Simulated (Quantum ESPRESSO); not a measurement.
# Electron bands of SnSe

A single layer of SnSe with a hexagonal cell, 1.6 Å from its lowest to its highest nuclei; a = 3.923 Å in the plane. The bands below were calculated in Quantum ESPRESSO with the PBE functional and spin–orbit coupling (a plane-wave cutoff of 1415 eV). Dots are the computed points. Zero is the top of the valence band.

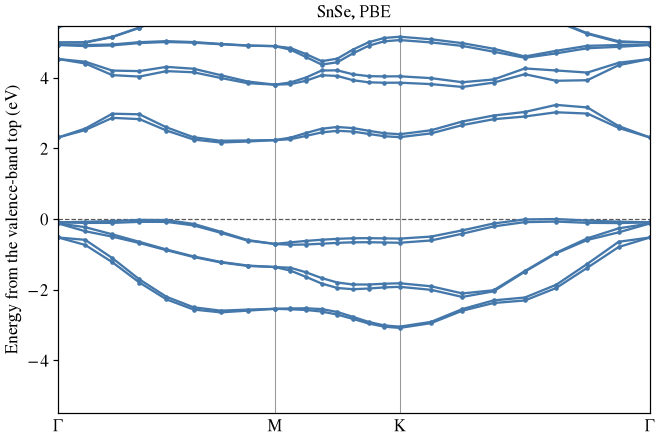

Along this path the valence-band top lies between Γ and K (about 37 % of the way from Γ) and the conduction-band bottom between M and Γ (about 25 % of the way from M). The gap between them is 2.17 eV and indirect; the smallest vertical gap is 2.39 eV, between M and Γ (about 38 % of the way from M). Gaps from PBE tend to fall short of measured ones, often by a third or more.

Wall times in the study that this comes from, which may hold more runs than are used here (Quantum ESPRESSO's pw.x, PBE, spin-orbit, SnSe, 2 atoms, cutoff 104 Ry), all on 4 MPI ranks of Arm Neoverse V1, shared host:

| run | k-mesh | wall time |
| --- | --- | --- |
| SCF | 9×9×1 | 2.8 min |
| bands at fixed density | – | 1.8 min |

Each time is that of one step. Some steps read the files of earlier runs, which need not all be listed here.

[This study's Quantum ESPRESSO runs used version 7.5.]
